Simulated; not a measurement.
## Molecular dynamics, with input and output: Si5H13F (part 1 of 3)

The run: molecular dynamics of Si5H13F. Method and program: RKS B3LYP-D4/6-31G*.

It belongs to a series of runs on one base structure; here: dynamics from the highest image of the converged band. Figures and captions count atoms from 1; the log counts them from 0 in places.

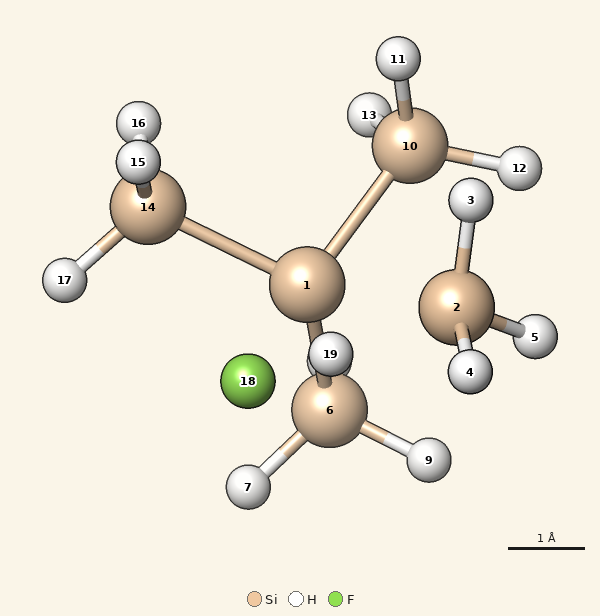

*The starting structure (ball-and-stick view, seen at a tilt; atoms are numbered from 1 in the order of the input).*

Bond lengths as drawn: H–Si 1.48 to 1.49 Å and Si–Si 2.34 to 2.38 Å.

Results in brief:

- outcome: finished
- mean temperature over the second half: 684 K
- trajectory: 200 steps, 100 fs
- ensemble: nve
- temperature in the input: 100.0 K
- time step: 0.5 fs
- potential energy (last step): −42317.3397 eV
- mean-field energy (last step): −42316.4677 eV
- largest force (length of the vector) (last step): 0.995 eV/Å
- hardware: 4 threads of Intel Xeon (Granite Rapids), 32 GiB of memory available, shared host
- wall time: 9.7 min (CPU time 35 min)
- peak memory: 0.45 GiB

So short a trajectory is not equilibrated.

Input:
```yaml
crystal:
  periodic: [false, false, false]
  atoms:
    - { symbol: Si, position_ang: [0.16154, -0.462425, -0.006133] }
    - { symbol: Si, position_ang: [0.038445, 0.228862, 2.620823] }
    - { symbol: H, position_ang: [-1.389112, 0.630889, 2.710036] }
    - { symbol: H, position_ang: [0.4065, -0.44849, 3.901238] }
    - { symbol: H, position_ang: [0.893891, 1.433545, 2.48055] }
    - { symbol: Si, position_ang: [2.321134, 0.036137, -0.765061] }
    - { symbol: H, position_ang: [3.098653, -1.194878, -1.058797] }
    - { symbol: H, position_ang: [2.212037, 0.857797, -2.002454] }
    - { symbol: H, position_ang: [3.040131, 0.830677, 0.26747] }
    - { symbol: Si, position_ang: [-1.105188, 1.542713, -0.248869] }
    - { symbol: H, position_ang: [-2.524473, 1.330128, 0.14513] }
    - { symbol: H, position_ang: [-0.576088, 2.721561, 0.487976] }
    - { symbol: H, position_ang: [-1.06726, 1.842022, -1.710352] }
    - { symbol: Si, position_ang: [-1.136147, -1.974375, -1.254709] }
    - { symbol: H, position_ang: [-2.190826, -2.534808, -0.367147] }
    - { symbol: H, position_ang: [-1.805024, -1.276406, -2.389048] }
    - { symbol: H, position_ang: [-0.31203, -3.091689, -1.784641] }
    - { symbol: F, position_ang: [0.735506, -2.140816, 0.976626] }
    - { symbol: H, position_ang: [0.453412, -1.252943, 1.711861] }
basis:
  gaussian: { orbitals: "6-31G*" }
hamiltonian:
  xc: b3lyp
  dispersion: d4
md:
  timestep: 0.5
  n_steps: 200
  ensemble: nve
  temperature: 100.0
  initial_velocities: maxwell_boltzmann
  seed: 3010
```

Launched with:
```bash
dft run input.yaml --threads 4 --pin off --max-ram 5120MiB --backend cpu --events-out ev --progress --plain --runs-dir out
```

The program's output:
```
Engine: dft, x86_64-unknown-linux-gnu
Functional definition: B3LYP
  parameter a0 = 0.2
  parameter ax = 0.72
  parameter ac = 0.81
  exchange = (1 - a0 - ax)*slater_x + ax*b88_x + a0*exact_x
  correlation = (1 - ac)*vwn_rpa_c + ac*lyp_c
1441 factors; integrals over basis functions are off by at most 7.5e-4 eV
mean field evaluation 1: about -42313.2560 eV, gradient 2.9e1 eV
mean field evaluation 2: about -42310.6589 eV, gradient 5.3e1 eV
mean field evaluation 4: about -42314.9676 eV, gradient 1.9e0 eV
mean field evaluation 8: about -42315.0019 eV, gradient 1.1e-1 eV
mean field evaluation 16: about -42315.0020 eV, gradient 2.0e-5 eV
mean field -42315.00197775 eV, -1555.0476405440 hartree, gradient 2.0e-5 eV, S^2 0.000000; 0 other end points of the search recorded, 0 dependent functions left out
the calculation of the forces begins
reference -42315.00234688 eV, -1555.0476541089 hartree; 46, 46 occupied and 90, 90 virtual orbitals, 1441 factors
md step     0: t =     0.00 fs  T =   100.0 K  F+E_penalty+E_count = -42315.96816445 eV  E_kin = 0.219742 eV  conserved = -42315.74842246 eV  (26 SCF iters)
these checks for a lower state are left out or cut short: starts, cluster_reference, orbital_swaps, neighbouring_geometries, increment
1441 factors; integrals over basis functions are off by at most 7.5e-4 eV
mean field -42314.99945153 eV, -1555.0475477071 hartree, gradient 1.1e-5 eV, S^2 0.000000; 0 other end points of the search recorded, 0 dependent functions left out
the calculation of the forces begins
reference -42314.99982075 eV, -1555.0475612755 hartree; 46, 46 occupied and 90, 90 virtual orbitals, 1441 factors
md step     1: t =     0.50 fs  T =    98.9 K  F+E_penalty+E_count = -42315.96566434 eV  E_kin = 0.217267 eV  conserved = -42315.74839766 eV  (24 SCF iters)
[... from here on the SCF iterations and repeated set-up lines of each step are left out, up to the last step ...]
md step     2: t =     1.00 fs  T =    95.7 K  F+E_penalty+E_count = -42315.95856956 eV  E_kin = 0.210239 eV  conserved = -42315.74833088 eV  (25 SCF iters)
md step     3: t =     1.50 fs  T =    90.9 K  F+E_penalty+E_count = -42315.94793195 eV  E_kin = 0.199698 eV  conserved = -42315.74823391 eV  (25 SCF iters)
md step     4: t =     2.00 fs  T =    85.2 K  F+E_penalty+E_count = -42315.93528474 eV  E_kin = 0.187162 eV  conserved = -42315.74812313 eV  (25 SCF iters)
md step     5: t =     2.50 fs  T =    79.3 K  F+E_penalty+E_count = -42315.92238126 eV  E_kin = 0.174364 eV  conserved = -42315.74801723 eV  (24 SCF iters)
md step     6: t =     3.00 fs  T =    74.2 K  F+E_penalty+E_count = -42315.91090149 eV  E_kin = 0.162968 eV  conserved = -42315.74793321 eV  (24 SCF iters)
md step     7: t =     3.50 fs  T =    70.2 K  F+E_penalty+E_count = -42315.90218000 eV  E_kin = 0.154295 eV  conserved = -42315.74788474 eV  (25 SCF iters)
md step     8: t =     4.00 fs  T =    67.9 K  F+E_penalty+E_count = -42315.89699721 eV  E_kin = 0.149120 eV  conserved = -42315.74787718 eV  (25 SCF iters)
md step     9: t =     4.50 fs  T =    67.2 K  F+E_penalty+E_count = -42315.89548045 eV  E_kin = 0.147571 eV  conserved = -42315.74790993 eV  (24 SCF iters)
md step    10: t =     5.00 fs  T =    67.9 K  F+E_penalty+E_count = -42315.89711874 eV  E_kin = 0.149144 eV  conserved = -42315.74797467 eV  (24 SCF iters)
md step    11: t =     5.50 fs  T =    69.6 K  F+E_penalty+E_count = -42315.90089155 eV  E_kin = 0.152833 eV  conserved = -42315.74805850 eV  (25 SCF iters)
md step    12: t =     6.00 fs  T =    71.6 K  F+E_penalty+E_count = -42315.90547608 eV  E_kin = 0.157331 eV  conserved = -42315.74814539 eV  (25 SCF iters)
md step    13: t =     6.50 fs  T =    73.4 K  F+E_penalty+E_count = -42315.90949760 eV  E_kin = 0.161277 eV  conserved = -42315.74822096 eV  (24 SCF iters)
md step    14: t =     7.00 fs  T =    74.4 K  F+E_penalty+E_count = -42315.91177117 eV  E_kin = 0.163499 eV  conserved = -42315.74827190 eV  (24 SCF iters)
md step    15: t =     7.50 fs  T =    74.3 K  F+E_penalty+E_count = -42315.91150864 eV  E_kin = 0.163219 eV  conserved = -42315.74828986 eV  (26 SCF iters)
md step    16: t =     8.00 fs  T =    72.9 K  F+E_penalty+E_count = -42315.90845581 eV  E_kin = 0.160184 eV  conserved = -42315.74827135 eV  (26 SCF iters)
md step    17: t =     8.50 fs  T =    70.4 K  F+E_penalty+E_count = -42315.90294714 eV  E_kin = 0.154728 eV  conserved = -42315.74821902 eV  (25 SCF iters)
md step    18: t =     9.00 fs  T =    67.2 K  F+E_penalty+E_count = -42315.89586562 eV  E_kin = 0.147725 eV  conserved = -42315.74814061 eV  (30 SCF iters)
md step    19: t =     9.50 fs  T =    63.9 K  F+E_penalty+E_count = -42315.88851290 eV  E_kin = 0.140464 eV  conserved = -42315.74804937 eV  (30 SCF iters)
md step    20: t =    10.00 fs  T =    61.2 K  F+E_penalty+E_count = -42315.88240049 eV  E_kin = 0.134439 eV  conserved = -42315.74796157 eV  (28 SCF iters)
md step    21: t =    10.50 fs  T =    59.7 K  F+E_penalty+E_count = -42315.87899625 eV  E_kin = 0.131104 eV  conserved = -42315.74789260 eV  (30 SCF iters)
md step    22: t =    11.00 fs  T =    59.9 K  F+E_penalty+E_count = -42315.87947637 eV  E_kin = 0.131623 eV  conserved = -42315.74785369 eV  (30 SCF iters)
md step    23: t =    11.50 fs  T =    62.2 K  F+E_penalty+E_count = -42315.88453627 eV  E_kin = 0.136686 eV  conserved = -42315.74785063 eV  (30 SCF iters)
md step    24: t =    12.00 fs  T =    66.6 K  F+E_penalty+E_count = -42315.89429530 eV  E_kin = 0.146413 eV  conserved = -42315.74788183 eV  (26 SCF iters)
md step    25: t =    12.50 fs  T =    73.0 K  F+E_penalty+E_count = -42315.90830796 eV  E_kin = 0.160366 eV  conserved = -42315.74794191 eV  (24 SCF iters)
md step    26: t =    13.00 fs  T =    80.8 K  F+E_penalty+E_count = -42315.92564859 eV  E_kin = 0.177625 eV  conserved = -42315.74802318 eV  (25 SCF iters)
md step    27: t =    13.50 fs  T =    89.6 K  F+E_penalty+E_count = -42315.94503388 eV  E_kin = 0.196917 eV  conserved = -42315.74811680 eV  (25 SCF iters)
md step    28: t =    14.00 fs  T =    98.6 K  F+E_penalty+E_count = -42315.96496312 eV  E_kin = 0.216749 eV  conserved = -42315.74821377 eV  (25 SCF iters)
md step    29: t =    14.50 fs  T =   107.2 K  F+E_penalty+E_count = -42315.98388085 eV  E_kin = 0.235580 eV  conserved = -42315.74830061 eV  (24 SCF iters)
md step    30: t =    15.00 fs  T =   114.7 K  F+E_penalty+E_count = -42316.00039387 eV  E_kin = 0.252032 eV  conserved = -42315.74836210 eV  (24 SCF iters)
md step    31: t =    15.50 fs  T =   120.7 K  F+E_penalty+E_count = -42316.01352640 eV  E_kin = 0.265144 eV  conserved = -42315.74838229 eV  (24 SCF iters)
md step    32: t =    16.00 fs  T =   125.0 K  F+E_penalty+E_count = -42316.02296477 eV  E_kin = 0.274613 eV  conserved = -42315.74835145 eV  (24 SCF iters)
md step    33: t =    16.50 fs  T =   127.8 K  F+E_penalty+E_count = -42316.02919977 eV  E_kin = 0.280928 eV  conserved = -42315.74827175 eV  (24 SCF iters)
md step    34: t =    17.00 fs  T =   129.9 K  F+E_penalty+E_count = -42316.03349497 eV  E_kin = 0.285338 eV  conserved = -42315.74815675 eV  (24 SCF iters)
md step    35: t =    17.50 fs  T =   131.8 K  F+E_penalty+E_count = -42316.03767286 eV  E_kin = 0.289644 eV  conserved = -42315.74802888 eV  (24 SCF iters)
md step    36: t =    18.00 fs  T =   134.6 K  F+E_penalty+E_count = -42316.04376359 eV  E_kin = 0.295850 eV  conserved = -42315.74791356 eV  (24 SCF iters)
md step    37: t =    18.50 fs  T =   139.1 K  F+E_penalty+E_count = -42316.05360121 eV  E_kin = 0.305767 eV  conserved = -42315.74783422 eV  (25 SCF iters)
md step    38: t =    19.00 fs  T =   145.9 K  F+E_penalty+E_count = -42316.06845075 eV  E_kin = 0.320643 eV  conserved = -42315.74780811 eV  (25 SCF iters)
md step    39: t =    19.50 fs  T =   155.1 K  F+E_penalty+E_count = -42316.08873255 eV  E_kin = 0.340888 eV  conserved = -42315.74784465 eV  (25 SCF iters)
md step    40: t =    20.00 fs  T =   166.5 K  F+E_penalty+E_count = -42316.11388101 eV  E_kin = 0.365939 eV  conserved = -42315.74794248 eV  (25 SCF iters)
md step    41: t =    20.50 fs  T =   179.4 K  F+E_penalty+E_count = -42316.14236766 eV  E_kin = 0.394278 eV  conserved = -42315.74808941 eV  (30 SCF iters)
md step    42: t =    21.00 fs  T =   192.8 K  F+E_penalty+E_count = -42316.17190654 eV  E_kin = 0.423646 eV  conserved = -42315.74826024 eV  (27 SCF iters, 3 dispersion substeps)
md step    43: t =    21.50 fs  T =   205.4 K  F+E_penalty+E_count = -42316.19987056 eV  E_kin = 0.451454 eV  conserved = -42315.74841692 eV  (28 SCF iters, 3 dispersion substeps)
md step    44: t =    22.00 fs  T =   216.3 K  F+E_penalty+E_count = -42316.22391160 eV  E_kin = 0.475401 eV  conserved = -42315.74851051 eV  (28 SCF iters, 3 dispersion substeps)
md step    45: t =    22.50 fs  T =   224.9 K  F+E_penalty+E_count = -42316.24270463 eV  E_kin = 0.494206 eV  conserved = -42315.74849889 eV  (29 SCF iters, 3 dispersion substeps)
md step    46: t =    23.00 fs  T =   231.3 K  F+E_penalty+E_count = -42316.25656347 eV  E_kin = 0.508192 eV  conserved = -42315.74837194 eV  (28 SCF iters, 3 dispersion substeps)
md step    47: t =    23.50 fs  T =   236.4 K  F+E_penalty+E_count = -42316.26755762 eV  E_kin = 0.519387 eV  conserved = -42315.74817034 eV  (28 SCF iters, 3 dispersion substeps)
md step    48: t =    24.00 fs  T =   241.6 K  F+E_penalty+E_count = -42316.27885937 eV  E_kin = 0.530881 eV  conserved = -42315.74797798 eV  (28 SCF iters, 3 dispersion substeps)
md step    49: t =    24.50 fs  T =   248.3 K  F+E_penalty+E_count = -42316.29347451 eV  E_kin = 0.545599 eV  conserved = -42315.74787544 eV  (25 SCF iters, 3 dispersion substeps)
md step    50: t =    25.00 fs  T =   257.2 K  F+E_penalty+E_count = -42316.31303948 eV  E_kin = 0.565150 eV  conserved = -42315.74788904 eV  (24 SCF iters, 3 dispersion substeps)
md step    51: t =    25.50 fs  T =   268.2 K  F+E_penalty+E_count = -42316.33743480 eV  E_kin = 0.589457 eV  conserved = -42315.74797763 eV  (23 SCF iters, 3 dispersion substeps)
md step    52: t =    26.00 fs  T =   280.9 K  F+E_penalty+E_count = -42316.36539014 eV  E_kin = 0.617319 eV  conserved = -42315.74807066 eV  (24 SCF iters, 3 dispersion substeps)
md step    53: t =    26.50 fs  T =   294.6 K  F+E_penalty+E_count = -42316.39553133 eV  E_kin = 0.647410 eV  conserved = -42315.74812104 eV  (28 SCF iters, 3 dispersion substeps)
md step    54: t =    27.00 fs  T =   309.0 K  F+E_penalty+E_count = -42316.42712025 eV  E_kin = 0.678998 eV  conserved = -42315.74812244 eV  (28 SCF iters, 3 dispersion substeps)
md step    55: t =    27.50 fs  T =   324.0 K  F+E_penalty+E_count = -42316.46016099 eV  E_kin = 0.712059 eV  conserved = -42315.74810160 eV  (24 SCF iters, 3 dispersion substeps)
md step    56: t =    28.00 fs  T =   339.9 K  F+E_penalty+E_count = -42316.49500472 eV  E_kin = 0.746910 eV  conserved = -42315.74809456 eV  (24 SCF iters, 3 dispersion substeps)
md step    57: t =    28.50 fs  T =   356.6 K  F+E_penalty+E_count = -42316.53179978 eV  E_kin = 0.783673 eV  conserved = -42315.74812664 eV  (25 SCF iters, 3 dispersion substeps)
md step    58: t =    29.00 fs  T =   374.0 K  F+E_penalty+E_count = -42316.57006928 eV  E_kin = 0.821860 eV  conserved = -42315.74820887 eV  (24 SCF iters, 3 dispersion substeps)
md step    59: t =    29.50 fs  T =   391.5 K  F+E_penalty+E_count = -42316.60853334 eV  E_kin = 0.860199 eV  conserved = -42315.74833391 eV  (24 SCF iters, 3 dispersion substeps)
md step    60: t =    30.00 fs  T =   408.1 K  F+E_penalty+E_count = -42316.64522611 eV  E_kin = 0.896750 eV  conserved = -42315.74847645 eV  (28 SCF iters, 3 dispersion substeps)
md step    61: t =    30.50 fs  T =   422.9 K  F+E_penalty+E_count = -42316.67791681 eV  E_kin = 0.929324 eV  conserved = -42315.74859232 eV  (28 SCF iters, 3 dispersion substeps)
md step    62: t =    31.00 fs  T =   435.1 K  F+E_penalty+E_count = -42316.70482058 eV  E_kin = 0.956194 eV  conserved = -42315.74862691 eV  (28 SCF iters, 3 dispersion substeps)
md step    63: t =    31.50 fs  T =   444.6 K  F+E_penalty+E_count = -42316.72545566 eV  E_kin = 0.976919 eV  conserved = -42315.74853675 eV  (26 SCF iters, 3 dispersion substeps)
md step    64: t =    32.00 fs  T =   451.9 K  F+E_penalty+E_count = -42316.74128731 eV  E_kin = 0.992963 eV  conserved = -42315.74832481 eV  (27 SCF iters, 3 dispersion substeps)
md step    65: t =    32.50 fs  T =   458.5 K  F+E_penalty+E_count = -42316.75562777 eV  E_kin = 1.007561 eV  conserved = -42315.74806627 eV  (27 SCF iters, 3 dispersion substeps)
md step    66: t =    33.00 fs  T =   466.3 K  F+E_penalty+E_count = -42316.77245514 eV  E_kin = 1.024569 eV  conserved = -42315.74788632 eV  (23 SCF iters, 3 dispersion substeps)
md step    67: t =    33.50 fs  T =   476.3 K  F+E_penalty+E_count = -42316.79452452 eV  E_kin = 1.046642 eV  conserved = -42315.74788280 eV  (24 SCF iters, 3 dispersion substeps)
md step    68: t =    34.00 fs  T =   488.7 K  F+E_penalty+E_count = -42316.82190668 eV  E_kin = 1.073851 eV  conserved = -42315.74805605 eV  (23 SCF iters, 3 dispersion substeps)
md step    69: t =    34.50 fs  T =   502.3 K  F+E_penalty+E_count = -42316.85199503 eV  E_kin = 1.103688 eV  conserved = -42315.74830661 eV  (23 SCF iters, 3 dispersion substeps)
md step    70: t =    35.00 fs  T =   515.4 K  F+E_penalty+E_count = -42316.88096948 eV  E_kin = 1.132456 eV  conserved = -42315.74851395 eV  (27 SCF iters, 3 dispersion substeps)
md step    71: t =    35.50 fs  T =   526.5 K  F+E_penalty+E_count = -42316.90562539 eV  E_kin = 1.157017 eV  conserved = -42315.74860865 eV  (27 SCF iters, 3 dispersion substeps)
md step    72: t =    36.00 fs  T =   535.1 K  F+E_penalty+E_count = -42316.92446816 eV  E_kin = 1.175876 eV  conserved = -42315.74859217 eV  (27 SCF iters, 3 dispersion substeps)
md step    73: t =    36.50 fs  T =   541.2 K  F+E_penalty+E_count = -42316.93773449 eV  E_kin = 1.189224 eV  conserved = -42315.74851094 eV  (24 SCF iters, 3 dispersion substeps)
md step    74: t =    37.00 fs  T =   545.3 K  F+E_penalty+E_count = -42316.94669788 eV  E_kin = 1.198277 eV  conserved = -42315.74842042 eV  (23 SCF iters, 3 dispersion substeps)
md step    75: t =    37.50 fs  T =   548.1 K  F+E_penalty+E_count = -42316.95279907 eV  E_kin = 1.204436 eV  conserved = -42315.74836267 eV  (24 SCF iters, 3 dispersion substeps)
md step    76: t =    38.00 fs  T =   550.0 K  F+E_penalty+E_count = -42316.95697108 eV  E_kin = 1.208616 eV  conserved = -42315.74835481 eV  (23 SCF iters, 3 dispersion substeps)
md step    77: t =    38.50 fs  T =   551.1 K  F+E_penalty+E_count = -42316.95933735 eV  E_kin = 1.210943 eV  conserved = -42315.74839390 eV  (24 SCF iters, 3 dispersion substeps)
md step    78: t =    39.00 fs  T =   551.0 K  F+E_penalty+E_count = -42316.95930777 eV  E_kin = 1.210861 eV  conserved = -42315.74844652 eV  (23 SCF iters, 3 dispersion substeps)
md step    79: t =    39.50 fs  T =   549.6 K  F+E_penalty+E_count = -42316.95610551 eV  E_kin = 1.207645 eV  conserved = -42315.74846099 eV  (27 SCF iters, 3 dispersion substeps)
md step    80: t =    40.00 fs  T =   546.6 K  F+E_penalty+E_count = -42316.94959458 eV  E_kin = 1.201211 eV  conserved = -42315.74838359 eV  (27 SCF iters, 3 dispersion substeps)
md step    81: t =    40.50 fs  T =   542.9 K  F+E_penalty+E_count = -42316.94109532 eV  E_kin = 1.192900 eV  conserved = -42315.74819512 eV  (23 SCF iters, 3 dispersion substeps)
md step    82: t =    41.00 fs  T =   539.6 K  F+E_penalty+E_count = -42316.93361206 eV  E_kin = 1.185662 eV  conserved = -42315.74795048 eV  (23 SCF iters, 3 dispersion substeps)
md step    83: t =    41.50 fs  T =   538.4 K  F+E_penalty+E_count = -42316.93093742 eV  E_kin = 1.183164 eV  conserved = -42315.74777306 eV  (23 SCF iters, 3 dispersion substeps)
```
